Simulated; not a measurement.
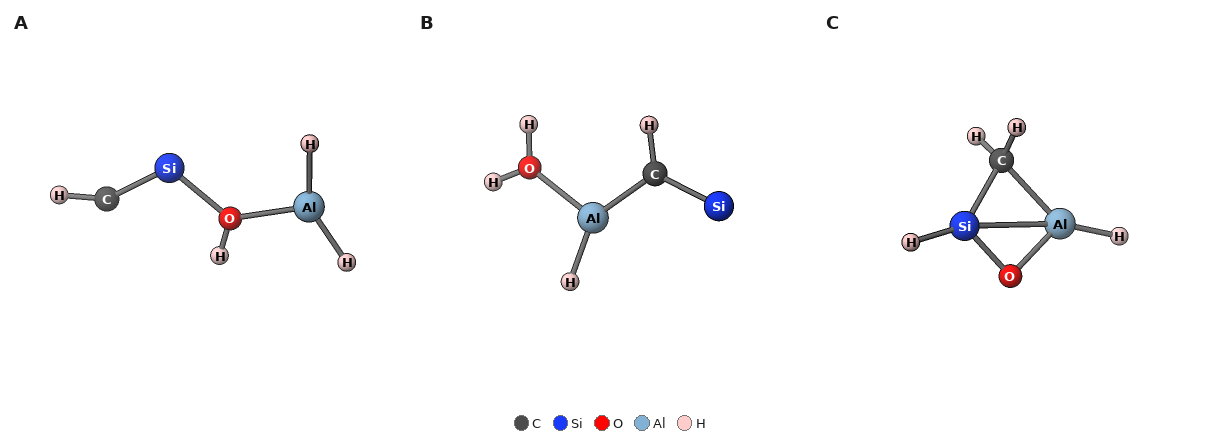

3 stationary structures of one formula. The species has charge +1 and is a spin singlet. Geometries: PBE0-D4/def2-TZVP. Electronic energies: RHF-CCSD(T) (frozen core)/def2-TZVPP, without zero-point energy. No frequency run is at hand to confirm each as a minimum. Each is one conformer, not always the lowest.

Which is lowest in energy, and by how much?

Answer. C is lowest (Cs); B lies 1.827 eV above it (Cs), A lies 4.255 eV above it (Cs).

Cost: 3 timed runs behind this (CCSD(T)/def2-TZVPP; inputs of 8 atoms) took 20 to 62 s of wall time each, on 2 threads of Intel Xeon 6975P-C. The hosts were shared, so the times are rough. The program was a development build.
